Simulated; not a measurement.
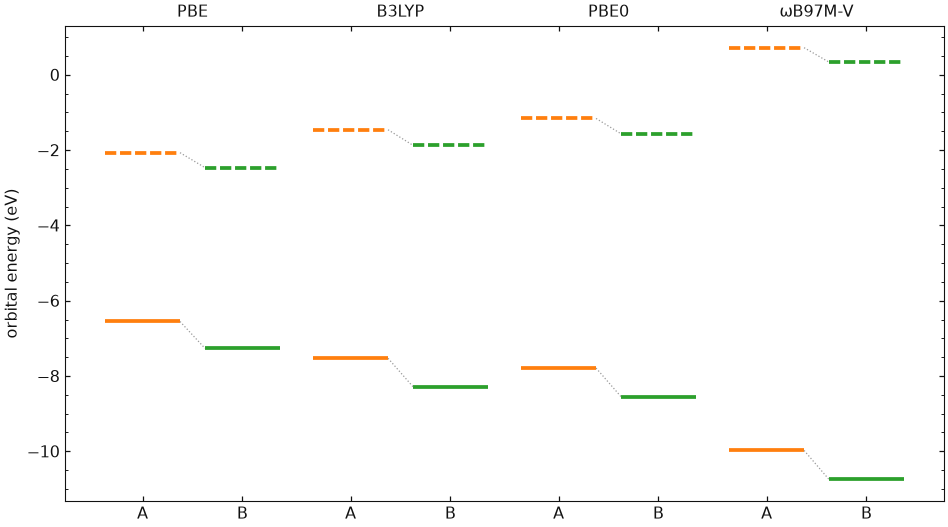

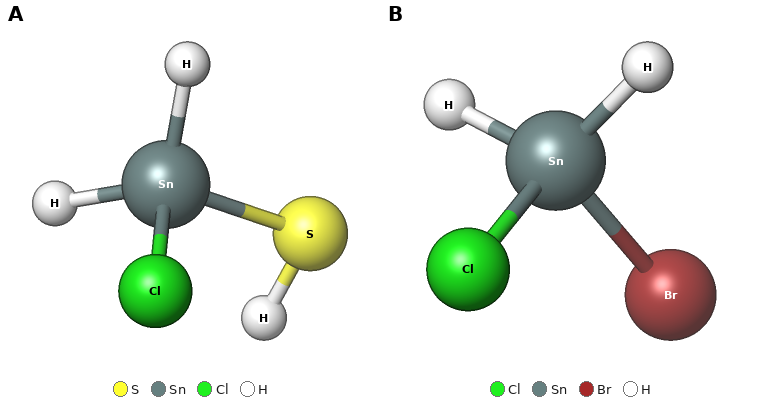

One change: A, SnH₃SCl (SMILES [SH][SnH2][Cl]), becomes B, SnH₂BrCl (SMILES [Cl][SnH2][Br]). SH on Sn is replaced by Br. HOMO (solid) and LUMO (dashed) computed in def2-TZVPP at PBE0-D4/def2-TZVP geometries, both minima by their frequencies, gas phase. Empty levels above zero depend strongly on the basis.

Q: What does the change do to HOMO and LUMO?

A: PBE: the HOMO falls by 0.71 eV, the LUMO falls by 0.40 eV, and the separation goes from 4.48 to 4.80 eV. B3LYP: the HOMO falls by 0.76 eV, the LUMO falls by 0.41 eV, and the separation goes from 6.07 to 6.41 eV. PBE0: the HOMO falls by 0.76 eV, the LUMO falls by 0.41 eV, and the separation goes from 6.63 to 6.98 eV. ωB97M-V: the HOMO falls by 0.77 eV, the LUMO falls by 0.38 eV, and the separation goes from 10.70 to 11.08 eV.

Q: Do the functionals agree on the effect?

A: They agree on the direction for both levels; the HOMO shift lies between −0.77 and −0.71 eV and the LUMO shift between −0.41 and −0.38 eV, while the separations themselves differ by up to 6.3 eV between functionals.

Note: core potentials past krypton; spin-orbit coupling is left out, and with Sn it can shift these values.
